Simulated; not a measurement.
# 3-layer antimonene (AA') in a perpendicular field

What dipole does a perpendicular field induce in the 3-layer antimonene (AA'), and does the gap follow? A positive field points along +c.

Program: an electronic-structure code. Level of theory: plane-wave DFT, PBE-D3(BJ), built-in PAW. Results are calculated unless marked as measured.

## Step 1: Starting point

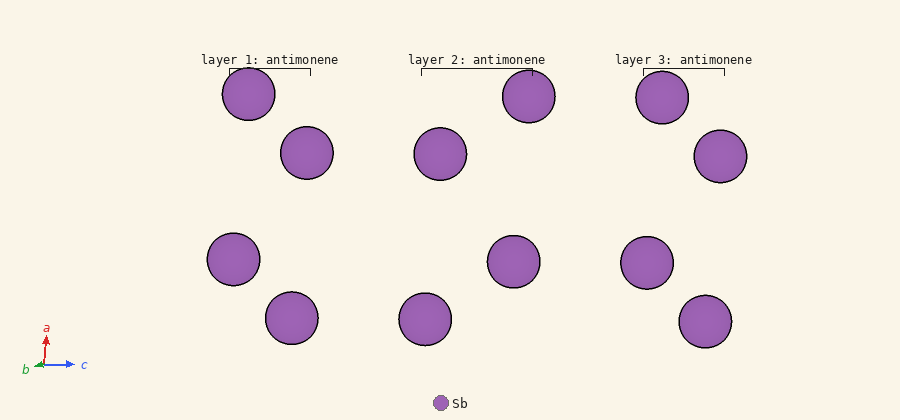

The cell as given, from the side, with the c axis across the page (antimony purple). 2×1×1 cells are drawn.

The cell holds 6 atoms: 6 Sb. Cell: a = 4.120 Å, b = 4.120 Å, c = 52.950 Å, α = 90.0°, β = 90.0°, γ = 120.0°. Regions: layer 1: antimonene, 2 atoms (2 Sb); layer 2: antimonene, 2 atoms (2 Sb); layer 3: antimonene, 2 atoms (2 Sb). Vacuum lies along c.

## Step 2: Relaxing the slab

The starting cell is a guess, so the in-plane lattice and the atoms are relaxed first, with the slab cut off from its images along the normal.

input.yaml

```yaml
crystal:
  lattice:
    - [4.12, 0.0, 0.0]
    - [-2.06, 3.5680246636, 0.0]
    - [0.0, 0.0, 52.9500000009]
  atoms:
    - { symbol: Sb, position: [0.6666666667, 0.3333333333, 0.3966005666] }
    - { symbol: Sb, position: [0.3333333333, 0.6666666667, 0.4277620397] }
    - { symbol: Sb, position: [0.3333333333, 0.6666666667, 0.4844192635] }
    - { symbol: Sb, position: [0.6666666667, 0.3333333333, 0.5155807365] }
    - { symbol: Sb, position: [0.6666666667, 0.3333333333, 0.5722379603] }
    - { symbol: Sb, position: [0.3333333333, 0.6666666667, 0.6033994334] }
  periodic: [true, true, false]
kpoints:
  mp_grid: { grid: [12, 12, 1] }
hamiltonian:
  xc: pbe
  dispersion: d3bj
scf:
  occupations: { method: fermi_dirac, width: 0.05 }
  convergence: { dr2_threshold: 1.0e-09 }
relax:
  f_tol: 0.004
  max_steps: 90
  cell: {}
output:
  write_potential: true
  write_density: true
  volumetric_format: npy
```

Started as:

```console
> dft run input.yaml --threads 4 --pin off --max-ram 8192MiB --backend cpu --events-out ev --progress --plain --runs-dir out
```

Numbers of over 12 decimals in the logs are rounded to 6 here.

Output:

```text
Warning: relax.cell: scf.convergence.dr2_threshold = 1e-9 eV is looser than the 1.36704621223e-10 eV advised for a relaxation that steers and ends on the stress (1e-10 eV for each atom of the cell: 6, times the square of relax.cell.stress_2d_tol = 0.05 N/m over 20.9 Å (the atoms' height at the walk's start and 5 Å past either face), 2.387e-2 GPa, over a crystal's default 0.05). What an SCF threshold leaves in a stress goes as its square root, and in the free energy as the threshold itself, and one threshold admits the most on a small cell: [figures from the program's tests cut] Set scf.convergence.dr2_threshold to 1.36704621223e-10 eV or tighter. [rest of the remark cut]
Engine: dft, aarch64-unknown-linux-gnu
Pseudopotentials: kind: paw
Pseudopotential: Sb, paw, valence charge 15, recommended cutoff 420 eV (normal), Sb.paw
Functional definition: PBE
  parameter kappa = 0.804
  parameter beta = 0.066725
  exchange = pbe_x(kappa = kappa, mu = beta*pi^2/3)
  correlation = pbe_c(beta = beta)
Crystal: 6 atoms, lattice volume = 778.379 Å³
Basis set: ecut = 420 eV, 15057 PW (Γ), exchange–correlation on 60×60×720 points (8 copies of the dense FFT grid, shifted against one another)
Bands: 54, of which v1, the nominal top of the filled ones, is band 45 counted from 1 (44 counted from 0)
Symmetry: 12 space group operations
Space group: P-3m1 (ITA 164), of the structure as read, at distance tolerance 9.2e-5 Å
k-points: 19 of 144
Non-local potential: Sb, projectors of the file, l = 0: 2, l = 1: 2, l = 2: 2, l = 3: 2
PAW form: soft (Blöchl's): semilocal exchange-correlation on the pseudo side does not see the compensation charge
PAW one-centre angular grid: Sb, 590 points (default); XC on 64 Gauss nodes
Initial density: superposition of atomic densities (neutral atoms: chi_scale 0, normalization atom), corrected by the library's trained network
Initial wavefunctions: pseudopotential atomic-orbital guess
Functional: x = pbe(κ = 0.804, μ = 0.219515), c = pbe(β = 0.066725)
SCF iter   1: F=—  HF=-38907.742320 eV  |F-HF|=—  |Δ(HF+E_count)|=         —  Δρ=1.50e-3  dr2=2.93e-1  ethr=1.77e-3  ⟨swp⟩=16.7  Hψ=6596  notcnv=0  defer=10
preconditioner: auto → LDOS  [metal: Δε(μ)=0.113 eV  Ē_g=7.476 eV  σ=0.050 eV  W_gap=0.45  n_scr=110 (ndim 8)  ℏωp=7.3 eV  f_vac=0.717  D(μ)=2.62/eV (n_scr^D=12)  β→1.0]
SCF iter   2: F=—  HF=-38907.720381 eV  |F-HF|=—  |Δ(HF+E_count)|=   2.19e-2  Δρ=8.01e-4  dr2=1.07e-2  ethr=3.26e-4  ⟨swp⟩=3.9  Hψ=1593  notcnv=0  defer=29
SCF iter   3: F=—  HF=-38907.718213 eV  |F-HF|=—  |Δ(HF+E_count)|=   2.17e-3  Δρ=4.28e-4  dr2=6.97e-3  ethr=1.19e-5  ⟨swp⟩=3.0  Hψ=2230  notcnv=0  defer=29
SCF iter   4: F=—  HF=-38907.717570 eV  |F-HF|=—  |Δ(HF+E_count)|=   6.43e-4  Δρ=8.48e-5  dr2=7.72e-4  ethr=7.74e-6  ⟨swp⟩=2.9  Hψ=1999  notcnv=0  defer=29
SCF iter   5: F=—  HF=-38907.717547 eV  |F-HF|=—  |Δ(HF+E_count)|=   2.31e-5  Δρ=3.76e-5  dr2=3.69e-5  ethr=8.58e-7  ⟨swp⟩=1.9  Hψ=1209  notcnv=0  defer=29
SCF iter   6: F=—  HF=-38907.717539 eV  |F-HF|=—  |Δ(HF+E_count)|=   8.60e-6  Δρ=1.15e-5  dr2=3.26e-6  ethr=4.10e-8  ⟨swp⟩=3.2  Hψ=2102  notcnv=0  defer=29
SCF iter   7: F=—  HF=-38907.717569 eV  |F-HF|=—  |Δ(HF+E_count)|=   3.08e-5  Δρ=3.81e-6  dr2=1.53e-7  ethr=3.62e-9  ⟨swp⟩=2.8  Hψ=1999  notcnv=0  defer=29
SCF iter   8: F=—  HF=-38907.717570 eV  |F-HF|=—  |Δ(HF+E_count)|=   7.46e-8  Δρ=9.90e-7  dr2=9.72e-9  ethr=1.70e-10  ⟨swp⟩=3.0  Hψ=2150  notcnv=0  defer=29
SCF iter   9: F=—  HF=-38907.717570 eV  |F-HF|=—  |Δ(HF+E_count)|=   5.26e-8  Δρ=2.88e-7  dr2=1.20e-9  ethr=1.11e-12  ⟨swp⟩=12.6  Hψ=7785  notcnv=0
SCF iter  10: F=-38907.717570 eV  HF=-38907.717570 eV  |F-HF|=5.38e-10  |Δ(HF+E_count)|=   5.56e-9  Δρ=9.03e-8  dr2=7.75e-11  ethr=1.11e-12  ⟨swp⟩=9.8  Hψ=6261  notcnv=0
SCF 1 converged in 10 iterations: F = -38907.717570 eV  dr2 = 7.75e-11
  greatest PAW one-centre occupation: 0.996 electrons in one spin orbital (limit 2), on the Sb atom at site 3 (counted from 0), in its partial waves of l = 2
relax step   1: F+E_penalty+E_count = -38907.71756961 eV  Δ(F+E_penalty+E_count) = +0.000e0 eV  max|allowed force component| = 6.975e-1 eV/Å  Δτ_max = 0.0000 Å  P = -0.344 N/m  Ω = 778.379 Å³  fix = [c, alpha, beta]  reactions: c +0.000 N/m  (10 SCF iters, accepted)
Crystal: 6 atoms, lattice volume = 780.006 Å³
Initial density: handed on by an earlier stage of this run
Initial wavefunctions: those handed on with the density
iter 1 solved again at ethr=7.82e-5 eV; its pass at ethr=3.10e-3 eV (dr2=7.04e-2 eV) is discarded
SCF iter   1: F=—  HF=-38907.897338 eV  |F-HF|=—  |Δ(HF+E_count)|=         —  Δρ=3.10e-3  dr2=7.03e-2  ethr=7.82e-5  ⟨swp⟩=2.8  Hψ=5928  notcnv=0
preconditioner: auto → LDOS  [metal: Δε(μ)=0.092 eV  Ē_g=7.457 eV  σ=0.050 eV  W_gap=0.41  n_scr=110 (ndim 8)  ℏωp=7.3 eV  f_vac=0.711  D(μ)=2.50/eV (n_scr^D=12)  β→1.0]
SCF iter   2: F=—  HF=-38907.896214 eV  |F-HF|=—  |Δ(HF+E_count)|=   1.12e-3  Δρ=5.73e-4  dr2=6.96e-3  ethr=7.81e-5  ⟨swp⟩=2.7  Hψ=1536  notcnv=0
SCF iter   3: F=—  HF=-38907.895147 eV  |F-HF|=—  |Δ(HF+E_count)|=   1.07e-3  Δρ=3.56e-4  dr2=2.73e-3  ethr=7.73e-6  ⟨swp⟩=3.0  Hψ=2306  notcnv=0
SCF iter   4: F=—  HF=-38907.894693 eV  |F-HF|=—  |Δ(HF+E_count)|=   4.54e-4  Δρ=1.03e-4  dr2=2.99e-4  ethr=3.04e-6  ⟨swp⟩=2.4  Hψ=1867  notcnv=0
SCF iter   5: F=—  HF=-38907.894662 eV  |F-HF|=—  |Δ(HF+E_count)|=   3.16e-5  Δρ=3.64e-5  dr2=4.96e-5  ethr=3.32e-7  ⟨swp⟩=2.5  Hψ=1686  notcnv=0
SCF iter   6: F=—  HF=-38907.894652 eV  |F-HF|=—  |Δ(HF+E_count)|=   9.79e-6  Δρ=1.11e-5  dr2=1.55e-6  ethr=5.51e-8  ⟨swp⟩=3.2  Hψ=2065  notcnv=0
SCF iter   7: F=—  HF=-38907.894679 eV  |F-HF|=—  |Δ(HF+E_count)|=   2.67e-5  Δρ=2.84e-6  dr2=2.40e-7  ethr=1.72e-9  ⟨swp⟩=3.0  Hψ=2091  notcnv=0
SCF iter   8: F=—  HF=-38907.894679 eV  |F-HF|=—  |Δ(HF+E_count)|=   1.75e-7  Δρ=1.08e-6  dr2=1.39e-8  ethr=2.67e-10  ⟨swp⟩=3.6  Hψ=2136  notcnv=0
SCF iter   9: F=—  HF=-38907.894679 eV  |F-HF|=—  |Δ(HF+E_count)|=   3.67e-8  Δρ=5.77e-7  dr2=4.59e-9  ethr=1.54e-11  ⟨swp⟩=3.0  Hψ=2063  notcnv=0
SCF iter  10: F=-38907.894679 eV  HF=-38907.894679 eV  |F-HF|=3.24e-9  |Δ(HF+E_count)|=   1.38e-9  Δρ=1.03e-7  dr2=2.11e-10  ethr=1.11e-12  ⟨swp⟩=9.9  Hψ=7934  notcnv=0
SCF 2 converged in 10 iterations: F = -38907.894679 eV  dr2 = 2.11e-10
relax step   2: F+E_penalty+E_count = -38907.89467893 eV  Δ(F+E_penalty+E_count) = -1.771e-1 eV  max|allowed force component| = 3.887e-1 eV/Å  Δτ_max = 0.1947 Å  P = +0.497 N/m  Ω = 780.006 Å³  energy of the carried Pulay correction = -7.619e-5 eV  fix = [c, alpha, beta]  reactions: c +0.000 N/m  (10 SCF iters, accepted)
[...]
relax step   5: F+E_penalty+E_count = -38908.16445458 eV  Δ(F+E_penalty+E_count) = -7.638e-2 eV  max|allowed force component| = 1.128e-1 eV/Å  Δτ_max = 0.2000 Å  P = -0.266 N/m  Ω = 766.583 Å³  energy of the carried Pulay correction = +5.570e-4 eV  fix = [c, alpha, beta]  reactions: c -0.000 N/m  (9 SCF iters, accepted)
relax step   6: F+E_penalty+E_count = -38908.19424598 eV  Δ(F+E_penalty+E_count) = -2.979e-2 eV  max|allowed force component| = 8.881e-2 eV/Å  Δτ_max = 0.1716 Å  P = +0.118 N/m  Ω = 756.543 Å³  energy of the carried Pulay correction = +1.038e-3 eV  fix = [c, alpha, beta]  reactions: c +0.000 N/m  (9 SCF iters, accepted)
relax step   7: F+E_penalty+E_count = -38908.18776900 eV  Δ(F+E_penalty+E_count) = +6.477e-3 eV  max|allowed force component| = 1.689e-1 eV/Å  Δτ_max = 0.1781 Å  P = -0.763 N/m  Ω = 773.277 Å³  energy of the carried Pulay correction = +2.399e-4 eV  fix = [c, alpha, beta]  (9 SCF iters, rejected (line search))
relax step   8: F+E_penalty+E_count = -38908.20169852 eV  Δ(F+E_penalty+E_count) = -7.453e-3 eV  max|allowed force component| = 1.151e-2 eV/Å  Δτ_max = 0.0891 Å  P = +0.049 N/m  Ω = 758.173 Å³  energy of the carried Pulay correction = +9.593e-4 eV  fix = [c, alpha, beta]  reactions: c +0.000 N/m  (9 SCF iters, accepted)
relax step   9: F+E_penalty+E_count = -38908.20293883 eV  Δ(F+E_penalty+E_count) = -1.240e-3 eV  max|allowed force component| = 2.808e-3 eV/Å  Δτ_max = 0.0513 Å  P = -0.002 N/m  Ω = 758.237 Å³  energy of the carried Pulay correction = +9.563e-4 eV  fix = [c, alpha, beta]  reactions: c -0.000 N/m  (9 SCF iters, accepted)
relax step  10: F+E_penalty+E_count = -38908.20299784 eV  Δ(F+E_penalty+E_count) = -5.902e-5 eV  max|allowed force component| = 4.335e-4 eV/Å  Δτ_max = 0.0123 Å  P = -0.000 N/m  Ω = 758.093 Å³  energy of the carried Pulay correction = +9.632e-4 eV  fix = [c, alpha, beta]  reactions: c -0.000 N/m  (7 SCF iters, accepted)
Initial wavefunctions: pseudopotential atomic-orbital guess (no wavefunctions were taken with the density)
iter 1 solved again at ethr=4.90e-7 eV; its pass at ethr=3.10e-3 eV (dr2=4.41e-4 eV) is discarded
SCF iter   1: F=—  HF=-38908.201953 eV  |F-HF|=—  |Δ(HF+E_count)|=         —  Δρ=1.25e-5  dr2=1.54e-7  ethr=4.90e-7  ⟨swp⟩=5.2  Hψ=9298  notcnv=0
eigensolver tolerance schedule: the retry pair's looser diagonalisation over-reported the residual by 2871.53 of it (diagonalisation noise at 0.83 of the residual, at the tolerance the schedule requests for it); recorded, not acted on — ethr = c·dr2/N_el stays at c = 1.0e-1
preconditioner: auto → Resta (q_TF=auto, 1.913 Å⁻¹)  ε∞=2.0  [insulator: Δε(μ)=0.697 eV  Ē_g=7.325 eV  σ=0.050 eV  W_gap=1.00  n_scr=98 (ndim 8)  ℏωp=7.4 eV  f_vac=0.678  D(μ)=0.01/eV (n_scr^D=0)  ε∞_Penn≈2.0  vacuum switching on, ρ_ref=3.9e-3 e/Å³]
SCF iter   2: F=—  HF=-38908.201977 eV  |F-HF|=—  |Δ(HF+E_count)|=   2.46e-5  Δρ=6.79e-6  dr2=5.68e-8  ethr=1.71e-10  ⟨swp⟩=4.9  Hψ=3173  notcnv=0
SCF iter   3: F=—  HF=-38908.201977 eV  |F-HF|=—  |Δ(HF+E_count)|=   1.39e-7  Δρ=1.82e-6  dr2=5.43e-8  ethr=6.31e-11  ⟨swp⟩=2.9  Hψ=2006  notcnv=0
SCF iter   4: F=—  HF=-38908.201977 eV  |F-HF|=—  |Δ(HF+E_count)|=   1.03e-8  Δρ=8.81e-7  dr2=4.59e-8  ethr=6.03e-11  ⟨swp⟩=2.5  Hψ=1319  notcnv=0
SCF iter   5: F=—  HF=-38908.201977 eV  |F-HF|=—  |Δ(HF+E_count)|=   4.17e-9  Δρ=4.13e-7  dr2=2.96e-9  ethr=5.10e-11  ⟨swp⟩=2.1  Hψ=1342  notcnv=0
SCF iter   6: F=-38908.201977 eV  HF=-38908.201977 eV  |F-HF|=3.64e-11  |Δ(HF+E_count)|=  3.86e-10  Δρ=9.78e-8  dr2=5.27e-10  ethr=1.11e-12  ⟨swp⟩=11.8  Hψ=8250  notcnv=0
SCF 11 converged in 6 iterations: F = -38908.201977 eV  dr2 = 5.27e-10
relax step  11: F+E_penalty+E_count = -38908.20197745 eV  Δ(F+E_penalty+E_count) = +1.020e-3 eV  max|allowed force component| = 3.650e-4 eV/Å  Δτ_max = 0.0000 Å  P = +0.003 N/m  Ω = 758.093 Å³  fix = [c, alpha, beta]  reactions: c +0.000 N/m  stress off target by 3.49e-3 N/m on what of the cell is left free  SCF on the basis re-selected at this cell (its energy is not comparable with the rows above)  (6 SCF iters)
basis re-selected at this cell: Δ(F+E_penalty+E_count) = +1.020e-3 eV, ΔP = +0.004 N/m vs the last step (what re-selecting the basis moved, of the pressure what is left beyond the Pulay correction that the steps carried, after the strain that the cell walked since its last selection, with what the two solves' SCF thresholds leave and, on support functions, any second-order correction that the steps lacked; it is no m [...]
WARN: The output density's exchange-correlation potential varies sharply where the density is thin. Do not read a vacuum level from v_tot or v_xc, or from such a field of the output density. On a cell that repeats whose density bears no net charge and no dipole along the vacuum's axis use v_es (v_loc + v_h of the components); under efield.dipole_correction with no amplitude use v_es + v_field, which holds any externa [...]
SCF converged after 6 iterations
Free energy (F): -38908.201977 eV
Harris-Foulkes:  -38908.201977 eV  (|F-HF|=3.64e-11)
Internal energy: -38908.201859 eV  (E = F + TS)
E sigma→0 (E₀):  -38908.201918 eV
Entropy (-TS):   -0.000119 eV (-0.020 meV/atom)
Fermi energy:    -4.244010 eV
--- Per-component energies (eV) ---
  E_band       = -2274.716432
  E_kinetic    = 1239.756514
  E_local      = -410237.764539  (includes V_loc(G=0)·N_el)
  E_nonlocal   = 2172.786251
  E_hartree    = 204045.032202
  E_xc         = -828.372639
  E_vxc        = -573.992624  (∫ρ·V_xc dr)
  E_paw        = -27451.442313  (= ΣΔE_a)
  E_vpaw       = -2965.576395  (= ΣTr[D̂ρ^β])
  E_aug_tail   = -0.000009  (compensation charges beyond the density's cutoff)
  E_ewald      = 192153.610591
  E_disp       = -1.807917  (pairwise vdW)
  E_smearing   = -0.000119  (= −TS)
  E_closure    = -0.000000  (closes the sum)
  Σ components = -38908.201977   (vs F -38908.201977, Δ=0.00e0)
--- Forces (eV/Å), atoms counted from 1 ---
  atom   1  Sb     0.00000000     0.00000000    -0.00028178
  atom   2  Sb     0.00000000    -0.00000000    -0.00006380
  atom   3  Sb    -0.00000000    -0.00000000     0.00036502
  atom   4  Sb    -0.00000000     0.00000000    -0.00036502
  atom   5  Sb     0.00000000     0.00000000     0.00006380
  atom   6  Sb    -0.00000000    -0.00000000     0.00028178
  max |Σ_I F_I| component: 1.85e-17 eV/Å
--- 2D stress c σ (N/m, compression-positive) ---
        0.003490      -0.000000      -0.000000
       -0.000000       0.003490       0.000000
       -0.000000       0.000000       0.000000
  P = ½ c Tr σ = 0.0035 N/m
--- Band table (eV; the first three rows and the last of 19) ---
  k-point 0: bands = [... 41 lower, -4.7113, -4.7062, -4.6786, -4.6786, -3.2257, -2.8730, -2.6536, -2.0224, ... 5 higher]
  k-point 1: bands = [... 41 lower, -4.9329, -4.8901, -4.8576, -4.6397, -2.7260, -2.4858, -2.3226, -2.1319, ... 5 higher]
  k-point 2: bands = [... 41 lower, -5.3276, -5.2850, -5.2525, -4.6444, -3.1402, -2.9473, -2.7486, -1.5837, ... 5 higher]
  k-point 18: bands = [... 41 lower, -6.6841, -6.6841, -6.3289, -6.3289, -3.7553, -3.4358, -3.1104, -1.8547, ... 5 higher]
  the weakly bound empty levels are not read free of the cell's end (no_gap_told)
--- Relaxed structure (10 steps of the walk, 9 accepted, 1 SCFs on fresh bases) ---
  F+E_penalty+E_count = -38908.20197745 eV   max|allowed force component| = 3.650e-4 eV/Å   (the final SCF, on the basis selected at the relaxed cell)
  cell:  # Å, volume = 758.0929 Å³
    - [4.065958, 0.0, 0]
    - [-2.032979, 3.521223, 0]
    - [0, 0, 52.9500000009]
  atoms:
    - { symbol: Sb, position: [0.666667, 0.333333, 0.377150] }
    - { symbol: Sb, position: [0.333333, 0.666667, 0.408359] }
    - { symbol: Sb, position: [0.333333, 0.666667, 0.484386] }
    - { symbol: Sb, position: [0.666667, 0.333333, 0.515614] }
    - { symbol: Sb, position: [0.666667, 0.333333, 0.591641] }
    - { symbol: Sb, position: [0.333333, 0.666667, 0.622850] }
```

It took 2.3 min on 4 threads of Arm Neoverse V1, shared host; peak memory 1.6 GiB; 9.2 min of CPU time.

The steps of the relaxation:

| step | energy less that of the first step (eV) | largest force component (eV/Å) | volume (Å³) |
| --- | --- | --- | --- |
| 1 | 0.0000 | 0.6975 | 778.38 |
| 2 | -0.1771 | 0.3887 | 780.01 |
| 3 | -0.2721 | 0.3650 | 776.79 |
| 4 | -0.3705 | 0.3066 | 764.56 |
| 5 | -0.4469 | 0.1128 | 766.58 |
| 6 | -0.4767 | 0.0888 | 756.54 |
| 7 | -0.4702 | 0.1689 | 773.28 |
| 8 | -0.4841 | 0.0115 | 758.17 |
| 9 | -0.4854 | 0.0028 | 758.24 |
| 10 | -0.4854 | 0.0004 | 758.09 |
| 11* | -0.4844 | 0.0004 | 758.09 |

Relaxation steps marked * repeat the geometry before them on a plane-wave basis chosen anew for their cell, so energy and pressure can jump there. Relaxation step 7 was tried and not accepted.

The run keeps the 12 symmetry operations that it works with, so distortions that break them were not tested.

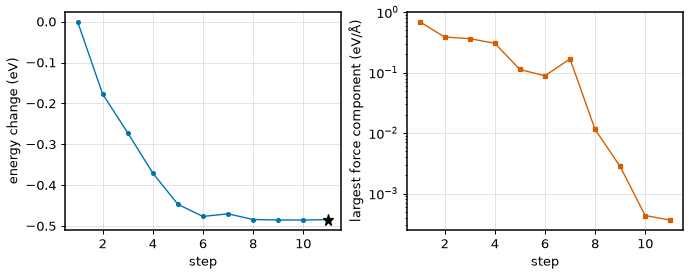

Energy and largest force along the relaxation. Stars mark steps on a basis chosen anew.

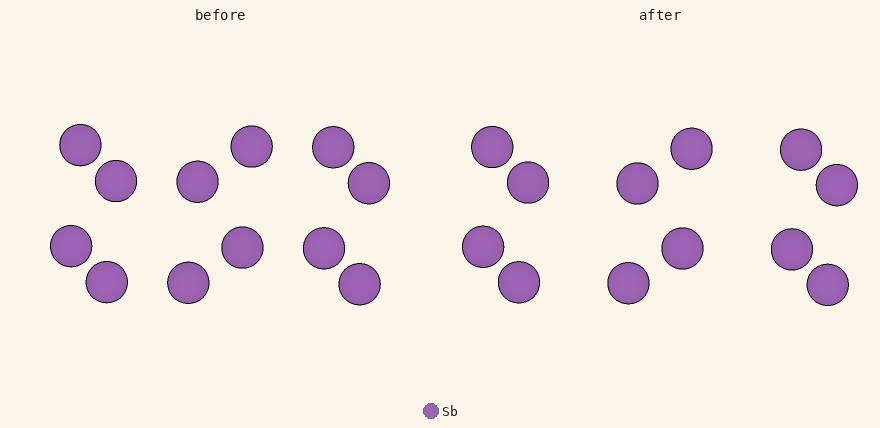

Before and after, at one scale.

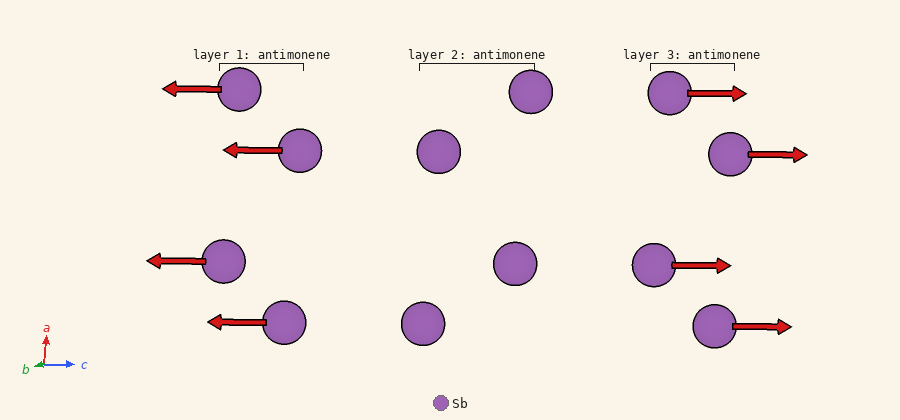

Displacements in the relaxation, exaggerated, measured against the changing cell; the longest in the cell stands for 1.03 Å. 2×1×1 cells are drawn.

| cell as run | before | after | change |
| --- | --- | --- | --- |
| a (Å) | 4.120 | 4.066 | -1.3 % |
| b (Å) | 4.120 | 4.066 | -1.3 % |

The atoms that moved most (Å, along periodic axes as changes of fractional coordinates times the final cell, across vacuum about the mean position):

| atom | dx | dy | dz | length |
| --- | --- | --- | --- | --- |
| Sb1 | 0.000 | 0.000 | -1.030 | 1.030 |
| Sb6 | 0.000 | 0.000 | 1.030 | 1.030 |
| Sb5 | 0.000 | 0.000 | 1.027 | 1.027 |
| Sb2 | 0.000 | 0.000 | -1.027 | 1.027 |

Final coordinates:

```cif
data_structure
_symmetry_space_group_name_H-M 'P 1'
_symmetry_Int_Tables_number 1
_cell_length_a 4.0660
_cell_length_b 4.0660
_cell_length_c 52.9500
_cell_angle_alpha 90.000
_cell_angle_beta 90.000
_cell_angle_gamma 120.000
_cell_volume 758.09
loop_
_atom_site_label
_atom_site_type_symbol
_atom_site_fract_x
_atom_site_fract_y
_atom_site_fract_z
_atom_site_occupancy
Sb1 Sb 0.66667 0.33333 0.37715 1
Sb2 Sb 0.33333 0.66667 0.40836 1
Sb3 Sb 0.33333 0.66667 0.48439 1
Sb4 Sb 0.66667 0.33333 0.51561 1
Sb5 Sb 0.66667 0.33333 0.59164 1
Sb6 Sb 0.33333 0.66667 0.62285 1
```

This step gave:

- energy at zero smearing: -38908.2019 eV

The lattice constant a goes from 4.120 to 4.066 Å.

(Continued in part 2 of 3.)

[Logs are printed without paths, hosts, clocks, repeated set-up lines and the standing remarks that a program may print on its own settings, such as how far it seeks lower states.]

[Hosts, paths, dates, database ids (printed as entryN), source tags and the programs' standing remarks are cut or masked in the printed files.]

[Maps of the electrostatic potential energy from the program leave out the sawtooth potential of an applied field or a dipole correction, so their vacuum need not be flat; planar profiles and work functions include it.]
